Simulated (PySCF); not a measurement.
**C₅H₆FN: runs on many settings**

Which settings matter for C₅H₆FN (`C=N[C@H]1C/C1=C/F`)?

Computed with PySCF 2.14.0, with density-fitted response routines of our own, on a single molecule, in the gas phase or a continuum. Atoms count from 0, in the outputs and in this text.

## Step 1: The starting structure

13 atoms, charge 0, multiplicity 1; geometry from: GFN2-xTB.

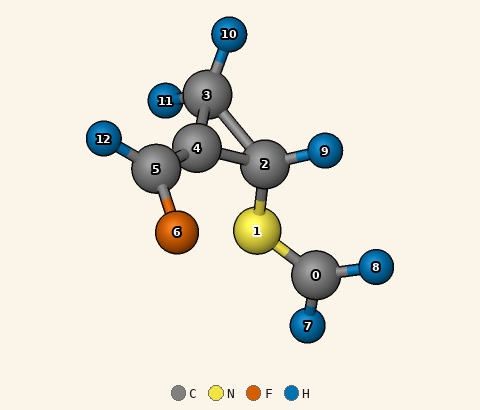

The starting geometry (carbon grey, nitrogen yellow, fluorine orange, hydrogen blue), atoms numbered.

## Step 2: Ultraviolet spectrum: OLYP/def2-SVP

The job: settings as JSON, then the geometry in Å.

```
{"job": {"kind": "uv", "xc": "OLYP", "basis": "def2-SVP", "nstates": 1, "ntriplets": 2, "tda": true, "scf": {"guess": "vsap"}}, "charge": 0, "multiplicity": 1}
C     -2.401804     0.328093    -0.298061
N     -1.224486     0.120991    -0.675712
C     -0.281935    -0.442625     0.198329
C      0.864161    -1.215218    -0.441894
C      1.094837     0.099330     0.142006
C      1.907357     1.084344     0.410543
F      1.497375     2.205695     1.039233
H     -3.093472     0.766406    -1.000720
H     -2.783004     0.095964     0.702563
H     -0.645154    -0.778646     1.174678
H      1.238108    -2.090743     0.068734
H      0.860164    -1.289094    -1.519488
H      2.963464     1.115992     0.182062
```

Level: TDA OLYP/def2-SVP, vertical, gas phase, core orbitals frozen in the response.

Launch:

```console
OMP_NUM_THREADS=1 python probes_run.py task.json out
```

One launch serves the whole session: the jobs run in the order shown.

What it wrote:

```text
final grid: 110872 points
cycle   1  E = -338.5731490193  dE =  8.524e+00  |g| = 5.024e+00  |ddm| = 3.359e+01
cycle   2  E = -282.7613936027  dE =  5.581e+01  |g| = 1.171e+01  |ddm| = 3.893e+01
cycle   3  E = -345.6207499846  dE = -6.286e+01  |g| = 3.266e+00  |ddm| = 2.307e+01
cycle   4  E = -341.7297510048  dE =  3.891e+00  |g| = 4.614e+00  |ddm| = 9.316e+00
cycle   5  E = -348.0873777991  dE = -6.358e+00  |g| = 8.667e-01  |ddm| = 9.028e+00
cycle   6  E = -348.0952442057  dE = -7.866e-03  |g| = 8.471e-01  |ddm| = 1.950e+00
cycle   7  E = -348.2614299983  dE = -1.662e-01  |g| = 9.985e-02  |ddm| = 9.399e-01
cycle   8  E = -348.2623776149  dE = -9.476e-04  |g| = 8.697e-02  |ddm| = 1.970e-01
cycle   9  E = -348.2640752810  dE = -1.698e-03  |g| = 1.882e-02  |ddm| = 7.756e-02
cycle  10  E = -348.2641139800  dE = -3.870e-05  |g| = 1.550e-02  |ddm| = 4.274e-02
cycle  11  E = -348.2641716381  dE = -5.766e-05  |g| = 3.129e-03  |ddm| = 1.869e-02
cycle  12  E = -348.2641740349  dE = -2.397e-06  |g| = 8.459e-04  |ddm| = 5.378e-03
cycle  13  E = -348.2641741962  dE = -1.614e-07  |g| = 3.154e-04  |ddm| = 1.397e-03
cycle  14  E = -348.2641742229  dE = -2.663e-08  |g| = 6.605e-05  |ddm| = 5.078e-04
cycle  15  E = -348.2641742238  dE = -9.409e-10  |g| = 2.727e-05  |ddm| = 1.468e-04
converged SCF energy = -348.2641742238

Static polarisability (au): isotropic 62.932, principal 44.427 58.667 85.703

Singlet excitations
state   eV       nm        f      main configurations
  1   4.7388    261.6   0.00950   H->L 0.85, H-1->L 0.10

Triplet excitations (Tamm-Dancoff, eV): 4.0782 4.3812
```

Wall time 12 s (1 thread, shared host).

The orbitals next to the gap, with their largest atomic shares:

```
orbital     eV                       atoms
 HOMO−3  -7.75   C3 36 %, C4 27 %, C2 12 %
 HOMO−2  -6.67   C0 27 %, C2 22 %, C4 15 %
 HOMO−1  -5.99   C4 36 %, C5 27 %, F6 16 %
   HOMO  -5.64     N1 59 %, H8 7 %, H9 6 %
   LUMO  -1.19    C0 44 %, N1 32 %, C5 6 %
 LUMO+1  -0.48    C5 32 %, C4 28 %, N1 6 %
 LUMO+2   1.64  H12 20 %, C5 20 %, C4 10 %
```

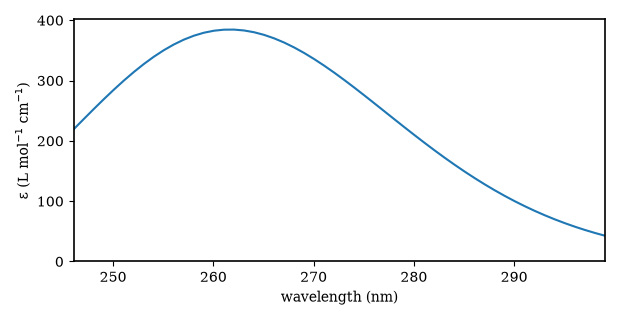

Absorption spectrum: each of the 1 states is a Gaussian band of 0.4 eV half-width at 1/e. Beyond the last state computed it falls off for lack of states.

Ground-state properties from the same run:

```
           property  computed
  dipole moment (D)      1.51
polarisability (Å³)      9.33
 HOMO–LUMO gap (eV)      4.45
      −ε(HOMO) (eV)      5.64
```

## Step 3: Excited states and response: PBE/MINI in acetonitrile

Same as in step 2 but for these lines:

```diff
@@ -1,2 +1,2 @@
-{"job": {"kind": "uv", "xc": "OLYP", "basis": "def2-SVP", "nstates": 1, "ntriplets": 2, "tda": true, "scf": {"guess": "vsap"}}, "charge": 0, "multiplicity": 1}
+{"job": {"kind": "uv", "xc": "PBE", "basis": "MINI", "solvent": "acetonitrile", "nstates": 25, "ntriplets": 0, "tda": false}, "charge": 0, "multiplicity": 1}
 C     -2.401804     0.328093    -0.298061
```

With the program's defaults for keys left out, this is: TDDFT PBE/MINI, vertical, IEF-PCM acetonitrile (non-equilibrium linear response), core orbitals frozen in the response.

What it wrote:

```text
coarse grid: 11304 points
cycle   1  E = -345.4399513671  dE =  1.292e+00  |g| = 3.334e-01  |ddm| = 5.864e+00
cycle   2  E = -345.3715491333  dE =  6.840e-02  |g| = 5.794e-01  |ddm| = 1.394e+00
cycle   3  E = -345.4787886846  dE = -1.072e-01  |g| = 8.057e-02  |ddm| = 8.640e-01
cycle   4  E = -345.4806598831  dE = -1.871e-03  |g| = 2.968e-02  |ddm| = 1.559e-01
cycle   5  E = -345.4809395519  dE = -2.797e-04  |g| = 6.154e-03  |ddm| = 4.737e-02
cycle   6  E = -345.4809515176  dE = -1.197e-05  |g| = 1.604e-03  |ddm| = 1.225e-02
cycle   7  E = -345.4809521905  dE = -6.729e-07  |g| = 8.538e-04  |ddm| = 4.362e-03
final grid: 110872 points
cycle   8  E = -345.5086568873  dE = -9.459e-06  |g| = 6.436e-03  |ddm| = 2.843e-02
cycle   9  E = -345.5086194179  dE =  3.747e-05  |g| = 1.159e-02  |ddm| = 3.422e-02
cycle  10  E = -345.5086707071  dE = -5.129e-05  |g| = 2.601e-03  |ddm| = 2.519e-02
cycle  11  E = -345.5086730286  dE = -2.322e-06  |g| = 4.444e-04  |ddm| = 4.471e-03
cycle  12  E = -345.5086730966  dE = -6.803e-08  |g| = 1.384e-04  |ddm| = 8.716e-04
cycle  13  E = -345.5086731026  dE = -6.023e-09  |g| = 2.996e-05  |ddm| = 2.305e-04
cycle  14  E = -345.5086731029  dE = -2.861e-10  |g| = 9.343e-06  |ddm| = 6.061e-05
converged SCF energy = -345.5086731029

Static polarisability (au): isotropic 53.892, principal 31.792 50.768 79.115

Singlet excitations
state   eV       nm        f      main configurations
  1   4.1557    298.3   0.00427   H->L 0.82, H->L+1 0.17
  2   4.5579    272.0   0.00368   H->L+1 0.79, H->L 0.16
  3   4.9681    249.6   0.01716   H-1->L 0.83, H-1->L+1 0.12
  4   6.0371    205.4   0.01328   H-2->L 0.68, H-3->L 0.31
  5   6.4621    191.9   0.00869   H-2->L+1 0.77, H-3->L 0.14
  6   6.7787    182.9   0.03600   H-3->L+1 0.71, H-3->L 0.12, H-2->L+1 0.12
  7   7.1996    172.2   0.01987   H->L+2 0.92
  8   7.3198    169.4   0.15770   H-4->L 0.53, H-3->L 0.16, H-3->L+1 0.12
  9   7.4078    167.4   0.39341   H-1->L+1 0.65, H-1->L 0.10
 10   7.7570    159.8   0.19207   H-4->L 0.34, H-3->L 0.16, H-1->L+1 0.11
 11   8.0490    154.0   0.01810   H-4->L+1 0.91
 12   8.2802    149.7   0.00600   H-1->L+2 0.95
 13   8.6246    143.8   0.00333   H-5->L 0.55, H-6->L 0.36
 14   9.0179    137.5   0.01838   H-7->L 0.30, H-5->L+1 0.24, H-6->L 0.17
 15   9.0853    136.5   0.02154   H-7->L 0.60, H-6->L+1 0.21, H-5->L+1 0.12
 16   9.3236    133.0   0.08058   H-2->L+2 0.59, H-5->L+1 0.14
 17   9.6154    128.9   0.04017   H-7->L+1 0.29, H-3->L+2 0.20, H-2->L+2 0.20
 18   9.6839    128.0   0.04042   H-3->L+2 0.40, H-7->L+1 0.29, H-6->L+1 0.13
 19   9.7857    126.7   0.01006   H-8->L 0.80
 20   9.8770    125.5   0.00805   H->L+3 0.90
 21  10.2129    121.4   0.00329   H-8->L+1 0.91
 22  10.4397    118.8   0.14884   H-6->L+1 0.35, H-7->L+1 0.18, H-5->L+1 0.13
 23  10.6005    117.0   0.01416   H-9->L 0.47, H->L+4 0.11
 24  10.6573    116.3   0.02124   H-9->L 0.38, H->L+4 0.20, H-5->L+1 0.08
 25  10.7772    115.0   0.03484   H->L+4 0.66
```

Run time: 3.8 s. Hardware: 1 thread, shared host.

Key values: HOMO -7.01 eV, LUMO -3.20 eV; lowest singlet 4.16 eV.

## Step 4: Shielding tensors: PBE0/pcSseg-1

Same as in step 3 but for these lines:

```diff
@@ -1,2 +1,2 @@
-{"job": {"kind": "uv", "xc": "PBE", "basis": "MINI", "solvent": "acetonitrile", "nstates": 25, "ntriplets": 0, "tda": false}, "charge": 0, "multiplicity": 1}
+{"job": {"kind": "nmr", "xc": "PBE0", "basis": "pcSseg-1", "pop": true, "scf": {"max_cycle": 72}}, "charge": 4, "multiplicity": 1}
 C     -2.401804     0.328093    -0.298061
```

Level: GIAO PBE0/pcSseg-1 NMR shielding, non-relativistic, gas phase.

What it wrote:

```text
final grid: 110872 points
cycle   1  E = -345.0435902093  dE =  4.293e+00  |g| = 1.164e+00  |ddm| = 3.298e+00
cycle   2  E = -340.7964030195  dE =  4.247e+00  |g| = 4.065e+00  |ddm| = 3.096e+00
cycle   3  E = -344.8463313010  dE = -4.050e+00  |g| = 1.508e+00  |ddm| = 2.457e+00
cycle   4  E = -345.4254963059  dE = -5.792e-01  |g| = 3.120e-01  |ddm| = 1.275e+00
cycle   5  E = -345.4433528129  dE = -1.786e-02  |g| = 1.623e-01  |ddm| = 3.997e-01
cycle   6  E = -345.4483452891  dE = -4.992e-03  |g| = 9.081e-02  |ddm| = 2.059e-01
cycle   7  E = -345.4512354095  dE = -2.890e-03  |g| = 2.613e-02  |ddm| = 1.225e-01
cycle   8  E = -345.4517388424  dE = -5.034e-04  |g| = 1.794e-02  |ddm| = 5.941e-02
cycle   9  E = -345.4520775773  dE = -3.387e-04  |g| = 1.243e-02  |ddm| = 4.376e-02
cycle  10  E = -345.4526170093  dE = -5.394e-04  |g| = 1.402e-02  |ddm| = 9.039e-02
cycle  11  E = -345.4531010298  dE = -4.840e-04  |g| = 1.085e-02  |ddm| = 9.535e-02
cycle  12  E = -345.4534041147  dE = -3.031e-04  |g| = 6.740e-03  |ddm| = 8.910e-02
cycle  13  E = -345.4534996596  dE = -9.554e-05  |g| = 4.060e-03  |ddm| = 8.844e-02
cycle  14  E = -345.4534896424  dE =  1.002e-05  |g| = 2.640e-03  |ddm| = 4.133e-02
cycle  15  E = -345.4535052608  dE = -1.562e-05  |g| = 8.230e-04  |ddm| = 2.589e-02
cycle  16  E = -345.4535057762  dE = -5.153e-07  |g| = 1.076e-03  |ddm| = 5.072e-03
cycle  17  E = -345.4535060116  dE = -2.354e-07  |g| = 2.531e-04  |ddm| = 2.153e-03
cycle  18  E = -345.4535060368  dE = -2.523e-08  |g| = 1.542e-04  |ddm| = 2.184e-03
cycle  19  E = -345.4535060588  dE = -2.203e-08  |g| = 5.287e-05  |ddm| = 6.248e-04
cycle  20  E = -345.4535060628  dE = -3.963e-09  |g| = 2.653e-05  |ddm| = 5.844e-04
cycle  21  E = -345.4535060636  dE = -8.060e-10  |g| = 8.283e-06  |ddm| = 1.204e-04
converged SCF energy = -345.4535060636

GIAO shielding tensors (ppm)
atom      isotropic    diamagn.    paramagn.     s11        s22        s33       span
  0 C     -692.906     257.749    -950.655  -1978.953   -103.751      3.987   1982.941
  1 N     2347.872     332.920    2014.952  -1118.084   -163.088   8324.788   9442.872
  2 C      611.091     256.953     354.138   -205.290     -6.355   2044.919   2250.209
  3 C      157.461     253.724     -96.263   -239.859     12.092    700.149    940.007
  4 C     -166.639     265.596    -432.235   -627.041   -226.629    353.754    980.795
  5 C     -127.601     241.295    -368.896   -393.894    -84.582     95.674    489.568
  6 F     -953.657     465.282   -1418.939  -2677.508   -639.113    455.649   3133.157
  7 H       19.707      18.454       1.253     -9.519     22.872     45.768     55.287
  8 H       22.558      21.303       1.255     13.026     18.902     35.746     22.720
  9 H       13.855      27.403     -13.548    -17.551     21.429     37.687     55.238
 10 H       20.575      21.740      -1.164      5.619     22.341     33.766     28.147
 11 H       26.904      22.311       4.594     17.033     23.409     40.271     23.237
 12 H       19.049      20.578      -1.530     13.123     18.799     25.223     12.099
```

Run time: 15 s. Hardware: 1 thread, shared host.

The run ended normally, but its values are not to be used for the molecule: the charge was changed to 4, at the geometry of the original.

## Step 5: Ultraviolet spectrum: PBE0/def2-SVPD

Same as in step 4 but for these lines:

```diff
@@ -1,2 +1,2 @@
-{"job": {"kind": "nmr", "xc": "PBE0", "basis": "pcSseg-1", "pop": true, "scf": {"max_cycle": 72}}, "charge": 4, "multiplicity": 1}
+{"job": {"kind": "uv", "xc": "PBE0", "basis": "def2-SVPD", "nstates": 25, "ntriplets": 5, "tda": false, "grid": 3}, "charge": 0, "multiplicity": 1}
 C     -2.401804     0.328093    -0.298061
```

Level: TDDFT PBE0/def2-SVPD, vertical, gas phase, core orbitals frozen in the response.

What it wrote:

```text
coarse grid: 11304 points
cycle   1  E = -347.9143749194  dE =  1.119e+00  |g| = 4.433e-01  |ddm| = 5.750e+00
cycle   2  E = -347.8744982826  dE =  3.988e-02  |g| = 6.382e-01  |ddm| = 1.661e+00
cycle   3  E = -347.9546556196  dE = -8.016e-02  |g| = 1.039e-01  |ddm| = 1.016e+00
cycle   4  E = -347.9565997284  dE = -1.944e-03  |g| = 5.210e-02  |ddm| = 2.134e-01
cycle   5  E = -347.9571652830  dE = -5.656e-04  |g| = 1.060e-02  |ddm| = 7.461e-02
cycle   6  E = -347.9571871741  dE = -2.189e-05  |g| = 3.648e-03  |ddm| = 2.393e-02
cycle   7  E = -347.9571899629  dE = -2.789e-06  |g| = 7.633e-04  |ddm| = 7.124e-03
final grid: 157608 points
cycle   8  E = -348.0039364877  dE = -3.077e-05  |g| = 6.971e-03  |ddm| = 1.023e-01
cycle   9  E = -348.0039261659  dE =  1.032e-05  |g| = 9.974e-03  |ddm| = 2.839e-02
cycle  10  E = -348.0039476292  dE = -2.146e-05  |g| = 2.051e-03  |ddm| = 1.545e-02
cycle  11  E = -348.0039486008  dE = -9.716e-07  |g| = 3.120e-04  |ddm| = 2.897e-03
cycle  12  E = -348.0039486177  dE = -1.694e-08  |g| = 1.338e-04  |ddm| = 5.638e-04
cycle  13  E = -348.0039486210  dE = -3.309e-09  |g| = 2.075e-05  |ddm| = 2.291e-04
cycle  14  E = -348.0039486211  dE = -6.185e-11  |g| = 1.252e-05  |ddm| = 5.694e-05
converged SCF energy = -348.0039486211

Static polarisability (au): isotropic 70.228, principal 52.291 66.941 91.451

Singlet excitations
state   eV       nm        f      main configurations
  1   4.9658    249.7   0.00189   H->L 0.59, H-1->L 0.36
  2   5.9404    208.7   0.03623   H-1->L 0.58, H->L 0.34
  3   6.3899    194.0   0.01878   H->L+1 0.56, H-1->L+1 0.36
  4   6.5525    189.2   0.11420   H-2->L 0.56, H-2->L+1 0.34
  5   7.0906    174.9   0.23010   H-2->L+1 0.45, H-2->L 0.33
  6   7.1019    174.6   0.24709   H-1->L+1 0.27, H->L+2 0.21, H-2->L+1 0.17
  7   7.3779    168.0   0.05233   H->L+2 0.44, H-3->L 0.19, H-1->L+1 0.17
  8   7.4426    166.6   0.08380   H-1->L+2 0.23, H-3->L 0.22, H->L+4 0.21
  9   7.4883    165.6   0.02223   H-3->L 0.47, H-1->L+2 0.21, H->L+3 0.11
 10   7.5803    163.6   0.00844   H->L+3 0.49, H->L+4 0.28
 11   7.8322    158.3   0.03216   H-1->L+2 0.42, H->L+3 0.23, H->L+4 0.13
 12   7.8881    157.2   0.03209   H-1->L+3 0.67
 13   7.9472    156.0   0.00626   H-3->L+1 0.75, H-2->L+2 0.11
 14   8.0257    154.5   0.00066   H-1->L+4 0.53, H-2->L+2 0.18, H->L+4 0.18
 15   8.0434    154.1   0.00470   H-2->L+2 0.55, H-1->L+4 0.20, H->L+5 0.09
 16   8.2341    150.6   0.03354   H->L+5 0.73
 17   8.3409    148.6   0.02872   H-2->L+3 0.86
 18   8.4773    146.3   0.02454   H-1->L+5 0.77
 19   8.5870    144.4   0.08753   H-2->L+4 0.89
 20   8.8037    140.8   0.01887   H->L+6 0.37, H->L+7 0.12, H->L+8 0.11
 21   8.8652    139.9   0.01957   H-2->L+5 0.77
 22   8.9012    139.3   0.05940   H->L+6 0.40, H->L+8 0.30, H->L+7 0.15
 23   9.0168    137.5   0.01481   H-1->L+6 0.30, H->L+7 0.21, H-4->L 0.16
 24   9.0891    136.4   0.01264   H-4->L 0.34, H-4->L+1 0.20, H-1->L+6 0.19
 25   9.1618    135.3   0.04772   H->L+7 0.27, H->L+8 0.25, H-1->L+6 0.18

Triplet excitations (Tamm-Dancoff, eV): 4.1460 4.3416 4.6020 5.8923 6.2165
```

Wall time 29 s (1 thread, shared host).

This run: HOMO -7.40 eV, LUMO -0.59 eV; lowest singlet 4.97 eV.

[end of part 1 of 2]
